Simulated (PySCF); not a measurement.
```json
{"atom": "B", "x (Å)": "3.3336", "y (Å)": "0.5012", "z (Å)": "-0.2100"}
{"atom": "O", "x (Å)": "2.1010", "y (Å)": "0.6238", "z (Å)": "-0.6883"}
{"atom": "C", "x (Å)": "1.0313", "y (Å)": "-0.1096", "z (Å)": "-0.2784"}
{"atom": "C", "x (Å)": "-0.1697", "y (Å)": "0.0442", "z (Å)": "-0.8176"}
{"atom": "C", "x (Å)": "-1.3779", "y (Å)": "-0.7266", "z (Å)": "-0.3984"}
{"atom": "C", "x (Å)": "-2.4722", "y (Å)": "0.2051", "z (Å)": "0.1233"}
{"atom": "H", "x (Å)": "3.6051", "y (Å)": "-0.2792", "z (Å)": "0.6348"}
{"atom": "H", "x (Å)": "4.1306", "y (Å)": "1.2192", "z (Å)": "-0.6802"}
{"atom": "H", "x (Å)": "1.2226", "y (Å)": "-0.8337", "z (Å)": "0.5094"}
{"atom": "H", "x (Å)": "-0.3101", "y (Å)": "0.7803", "z (Å)": "-1.5969"}
{"atom": "H", "x (Å)": "-1.7650", "y (Å)": "-1.2805", "z (Å)": "-1.2584"}
{"atom": "H", "x (Å)": "-1.1058", "y (Å)": "-1.4469", "z (Å)": "0.3752"}
{"atom": "H", "x (Å)": "-2.7595", "y (Å)": "0.9211", "z (Å)": "-0.6433"}
{"atom": "H", "x (Å)": "-3.3518", "y (Å)": "-0.3664", "z (Å)": "0.4104"}
{"atom": "H", "x (Å)": "-2.1167", "y (Å)": "0.7561", "z (Å)": "0.9908"}
```

Geometry: GFN2-xTB.

All numbers below come from B3LYP/def2-SVPD, SCF density, gas phase in PySCF 2.14.0.

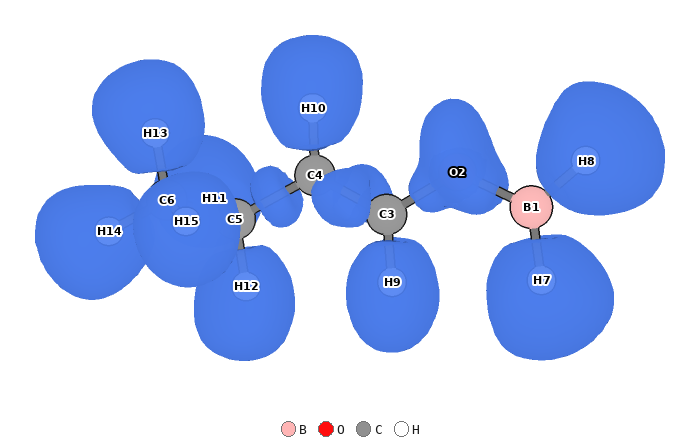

C4H9BO (SMILES BO/C=C/CC). Isosurface of the electron localisation function at 0.75 (blue), seen at a tilt. Only the valence region is drawn (cores and ρ < 0.01 e/Å³ removed).

Identify the bonds, lone pairs and shells in this picture.

The surface consists of three regions between bonded C–C atoms (shared pairs), nine regions around hydrogen nuclei and one region on O in which the atom's valence shell and bonds are merged.

Values along some short contacts:
C–C (1.33 Å): the ELF peaks at about 0.95 between the atoms (a multiple bond). B–O (1.33 Å): the ELF peaks at about 0.90 between the atoms, as expected for a polar covalent bond.

Time and hardware: the TDDFT B3LYP/def2-SVPD run behind this (15 atoms in its input) took 51 s on one thread of Arm Neoverse N1, with a peak memory of 0.71 GiB. The host was shared with other jobs, which can slow a run.
